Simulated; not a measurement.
# Calculations on CuRu₁₂

### Relaxation

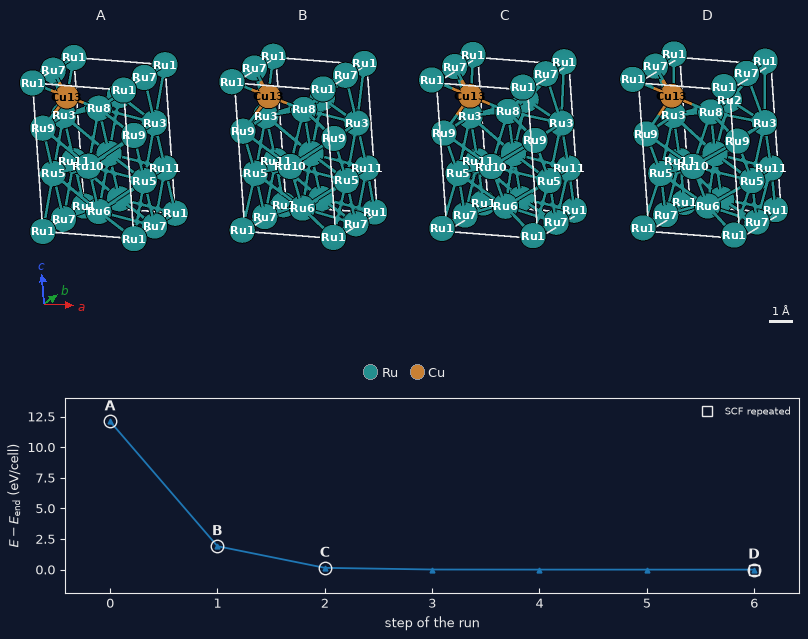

Frames of a relaxation of a defect cell of composition CuRu12, marked on the history of the run. The picture is a ball-and-stick view of the cell of the calculation, reduced to other axes, seen slightly off an axis. Lengths and directions refer to the drawn axes.

It is an interstitial Cu in hcp Ru. The run was meant to prepare an end point of a later path (interstitial hop) calculation, from a guessed geometry; whether the relaxed structure still is that end point isn't judged here.

Level of theory: DFT LDA, scalar-relativistic, plane waves, PAW.

Input
```yaml
crystal:
  lattice:
    - [5.4, 0.0, 0.0]
    - [-4.05, 7.014806, 0.0]
    - [0.0, 0.0, 4.2768]
  atoms:
    - { symbol: Ru, position: [0.0, 0.0, 0.0] }
    - { symbol: Ru, position: [0.1666667, 0.2222222, 0.5] }
    - { symbol: Ru, position: [0.0, 0.3333333, 0.0] }
    - { symbol: Ru, position: [0.1666667, 0.5555556, 0.5] }
    - { symbol: Ru, position: [0.0, 0.6666667, 0.0] }
    - { symbol: Ru, position: [0.1666667, 0.8888889, 0.5] }
    - { symbol: Ru, position: [0.5, 0.0, 0.0] }
    - { symbol: Ru, position: [0.6666667, 0.2222222, 0.5] }
    - { symbol: Ru, position: [0.5, 0.3333333, 0.0] }
    - { symbol: Ru, position: [0.6666667, 0.5555556, 0.5] }
    - { symbol: Ru, position: [0.5, 0.6666667, 0.0] }
    - { symbol: Ru, position: [0.6666667, 0.8888889, 0.5] }
    - { symbol: Cu, position: [0.3342661, 0.1168847, 0.7365263] }
basis:
  ecutwfc: 420.0
kpoints:
  mp_grid: { grid: [4, 3, 4] }
hamiltonian:
  xc: lda
scf:
  occupations: { method: gaussian, width: 0.05 }
  lower_state_search: "off"
relax:
  f_tol: 0.03
  max_steps: 60
  adjacent_minimum: "off"
```

Launched with:
```bash
dft run input.yaml --threads 4 --pin off --max-ram 10240MiB --backend cpu --events-out ev --progress --plain --runs-dir out
```

**What happens along the run?**

The largest moves, 0.33 Å, are those of Ru2 and Ru8. Ru8 goes roughly along [2 1 −1]. By element the largest moves are Ru 0.33 Å, Cu 0.07 Å. The cell doesn't change. Near-neighbour distances that change, for instance: Ru1–Ru2 2.646 → 3.208 Å, Ru1–Ru9 2.700 → 3.154 Å, Ru2–Ru6 2.700 → 3.128 Å, Ru2–Ru9 2.646 → 3.062 Å. Among the angles between lasting bonds that change: Ru2–Cu13–Ru8 94.3° → 86.2°, Ru7–Cu13–Ru8 88.0° → 93.8°, Ru1–Cu13–Ru2 89.6° → 93.9°. After 5 accepted moves (6 points after the start) the energy has fallen by 12.105 eV per cell of the calculation. Largest force component: 15 eV/Å at the start, 0.022 eV/Å at the end. 1 step only repeated the SCF at the same geometry. The run took 52 s on 4 threads of Intel(R) Xeon(R) CPU @ 2.60GHz (Ice Lake), on a shared host, peak memory 1 GiB. From step 0 to 1: Ru2 moves most (0.19 Å), energy −10.192 eV per cell of the calculation. From step 1 to 2: Ru atoms move most (0.13 Å), energy −1.768 eV per cell of the calculation. From step 2 to 6: Ru7 moves most (0.06 Å), energy −0.145 eV per cell of the calculation.

Limits of the set-up: the periodic images lie only 4.3 Å apart, so the values are limited by the cell's size.

### Relaxation

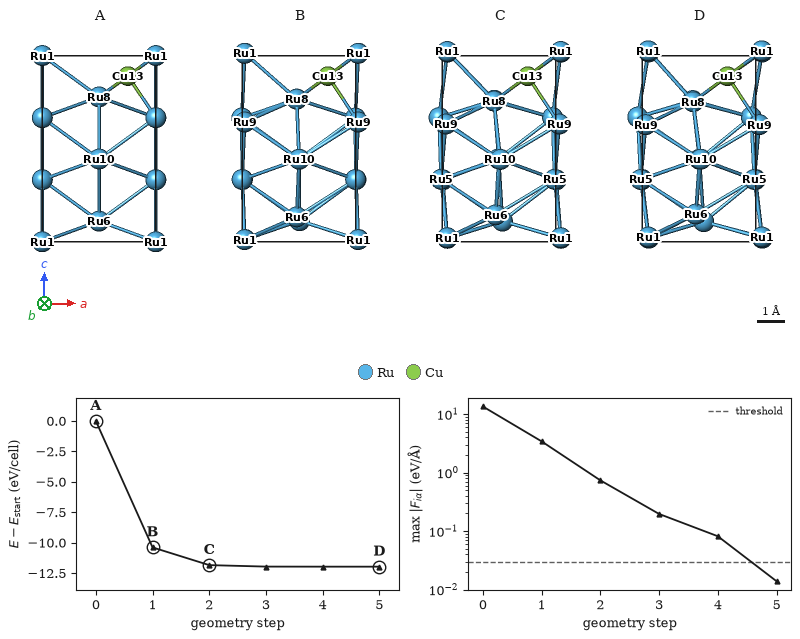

Frames of a relaxation of a defect cell of composition CuRu12, marked on the history of the run. A ball-and-stick model of the cell of the calculation, reduced to other axes, seen along the b axis. Lengths and directions refer to the drawn axes.

It is an interstitial Cu in hcp Ru. The run was meant to prepare an end point of a later path (interstitial hop) calculation, from a guessed geometry; whether the relaxed structure still is that end point isn't judged here.

These are results of DFT LDA, scalar-relativistic, plane waves, PAW, not measurements.

Input file:
```yaml
crystal:
  lattice:
    - [5.4, 0.0, 0.0]
    - [-4.05, 7.014806, 0.0]
    - [0.0, 0.0, 4.2768]
  atoms:
    - { symbol: Ru, position: [0.0, 0.0, 0.0] }
    - { symbol: Ru, position: [0.16666666, 0.22222221, 0.5] }
    - { symbol: Ru, position: [-1.0e-08, 0.33333332, 0.0] }
    - { symbol: Ru, position: [0.16666665, 0.55555554, 0.5] }
    - { symbol: Ru, position: [-2.0e-08, 0.66666664, 0.0] }
    - { symbol: Ru, position: [0.16666664, 0.88888886, 0.5] }
    - { symbol: Ru, position: [0.5, 0.0, 0.0] }
    - { symbol: Ru, position: [0.66666666, 0.22222221, 0.5] }
    - { symbol: Ru, position: [0.49999999, 0.33333332, 0.0] }
    - { symbol: Ru, position: [0.66666665, 0.55555554, 0.5] }
    - { symbol: Ru, position: [0.49999998, 0.66666664, 0.0] }
    - { symbol: Ru, position: [0.66666664, 0.88888886, 0.5] }
    - { symbol: Cu, position: [0.33637236, 0.1103642, 0.24556917] }
basis:
  ecutwfc: 420.0
kpoints:
  mp_grid: { grid: [4, 3, 4] }
hamiltonian:
  xc: lda
scf:
  occupations: { method: gaussian, width: 0.05 }
  lower_state_search: "off"
relax:
  f_tol: 0.03
  max_steps: 60
  adjacent_minimum: "off"
output:
  write_density: true
  write_potential: true
  elf: true
  volumetric_format: npy
```

Run as
```bash
dft run input.yaml --threads 4 --pin off --max-ram 10240MiB --backend cpu --events-out ev --progress --plain --runs-dir out
```

Question: What happens along the run?

Answer: The energy falls by 11.961 eV per cell of the calculation in 5 geometry steps. Largest force component: 13 eV/Å at the start, 0.014 eV/Å at the end. The largest moves, 0.32 Å, are those of Ru1, Ru7 and Ru8. Ru1 goes roughly along [2 −1 1]. Largest moves by element: Ru 0.32 Å, Cu 0.03 Å. The lattice vectors keep their values. Near-neighbour distances that change, for instance: Ru1–Ru2 2.646 → 3.209 Å, Ru6–Ru8 2.700 → 3.156 Å, Ru1–Ru9 2.700 → 3.155 Å, Ru2–Ru6 2.700 → 3.128 Å. Bond angles that change, for instance: Ru1–Cu13–Ru7 91.9° → 86.1°, Ru1–Cu13–Ru2 88.0° → 93.9°, Ru7–Cu13–Ru8 89.7° → 93.9°. Cost: 60 s on 4 threads of Intel(R) Xeon(R) CPU @ 2.60GHz (Ice Lake), with other jobs on the host, peak memory 1.2 GiB. From step 0 to 1: Ru7 moves most (0.19 Å), energy −10.378 eV per cell of the calculation. From step 1 to 2: Ru atoms move most (0.12 Å), energy −1.456 eV per cell of the calculation. From step 2 to 5: Ru2 moves most (0.06 Å), energy −0.128 eV per cell of the calculation.

| step | E − E(0), meV/atom | largest force component, eV/Å |
| --- | --- | --- |
| 0 | 0.00 | 13.4615 |
| 1 | -798.28 | 3.4124 |
| 2 | -910.28 | 0.7355 |
| 3 | -919.61 | 0.1959 |
| 4 | -920.01 | 0.0814 |
| 5 | -920.09 | 0.0139 |

Limits of the set-up: the periodic images lie only 4.3 Å apart, so the values are limited by the cell's size.

### Path

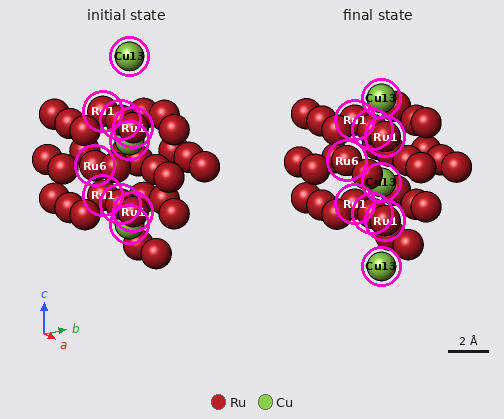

The two relaxed end points of a path for Ru with an interstitial Cu (13 atoms in the cell). A spheres-only model of the atoms within 4.7 Å of the middle of the path, seen slightly off an axis. The atoms that move most are ringed.

Method: DFT LDA, scalar-relativistic, plane waves, PAW.

Input
```yaml
crystal:
  lattice:
    - [5.4, 0.0, 0.0]
    - [-4.05, 7.014806, 0.0]
    - [0.0, 0.0, 4.2768]
  atoms:
    - { symbol: Ru, position: [-0.04524321, -0.02501122, 0.05194938] }
    - { symbol: Ru, position: [0.1518577, 0.24191311, 0.44280541] }
    - { symbol: Ru, position: [-0.00087208, 0.3305679, -0.04185786] }
    - { symbol: Ru, position: [0.17081755, 0.55712645, 0.50166637] }
    - { symbol: Ru, position: [0.00234834, 0.66600992, -0.01604003] }
    - { symbol: Ru, position: [0.13937302, 0.85184372, 0.46886773] }
    - { symbol: Ru, position: [0.51497653, -0.01875339, 0.055053] }
    - { symbol: Ru, position: [0.71201387, 0.24808013, 0.44604242] }
    - { symbol: Ru, position: [0.52751226, 0.37126215, 0.02905188] }
    - { symbol: Ru, position: [0.66448423, 0.55710795, 0.51396918] }
    - { symbol: Ru, position: [0.49599819, 0.66597747, -0.00372912] }
    - { symbol: Ru, position: [0.66769117, 0.89254629, 0.53980316] }
    - { symbol: Cu, position: [0.33330873, 0.11154762, 0.74894477] }
basis:
  ecutwfc: 420.0
kpoints:
  mp_grid: { grid: [4, 3, 4] }
hamiltonian:
  xc: lda
scf:
  occupations: { method: gaussian, width: 0.05 }
  lower_state_search: "off"
neb:
  images: 3
  f_tol: 0.03
  initial_path: idpp
  max_iterations: 80
  final_atoms:
    - { symbol: Ru, position: [-0.04496408, -0.02557358, -0.05318796] }
    - { symbol: Ru, position: [0.15215911, 0.24141508, 0.55604055] }
    - { symbol: Ru, position: [-0.00079695, 0.33001771, 0.04069866] }
    - { symbol: Ru, position: [0.17085212, 0.55669786, 0.49675249] }
    - { symbol: Ru, position: [0.0022835, 0.66548198, 0.01425492] }
    - { symbol: Ru, position: [0.13926686, 0.85127366, 0.52946014] }
    - { symbol: Ru, position: [0.51505337, -0.01923934, -0.05662045] }
    - { symbol: Ru, position: [0.71227029, 0.24775382, 0.55270866] }
    - { symbol: Ru, position: [0.52773871, 0.37076781, -0.03024569] }
    - { symbol: Ru, position: [0.66453812, 0.55650397, 0.48481795] }
    - { symbol: Ru, position: [0.49624001, 0.66544264, 0.00232172] }
    - { symbol: Ru, position: [0.66803601, 0.89206268, 0.45872928] }
    - { symbol: Cu, position: [0.33369512, 0.11109306, 0.24983889] }
  order_check: true
```

Command:
```bash
dft run input.yaml --threads 4 --pin off --max-ram 10240MiB --backend cpu --events-out ev --progress --plain --runs-dir out
```

Question: Predict the minimum-energy path and its barrier.

Answer: The two ends have the same energy, and the highest point, image 2, lies 1.81 eV above the start. The Cu atom travels furthest, 2.13 Å from end to end, along −c, on a path that bends up to 0.55 Å away from the straight line. At the highest image its nearest neighbour (Ru) is 2.08 Å away, against 2.18 Å at the start, and the surrounding atoms stand up to 0.91 Å off the mean of their end positions. The band is converged.

Energies of the converged images:

```tsv
image	path (Å)	E (eV)
0	0.00	0.000
1	1.29	0.547
2	2.59	1.813
3	3.61	0.671
4	4.63	0.000
```

The geometry at the top of the path:

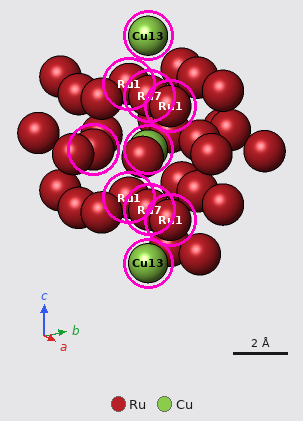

Limits of the set-up: the periodic images lie only 4.3 Å apart, so the values are limited by the cell's size.

Cost: 22 min on 4 threads of Intel(R) Xeon(R) CPU @ 2.60GHz (Ice Lake), with other jobs on the host, peak memory 2.2 GiB.
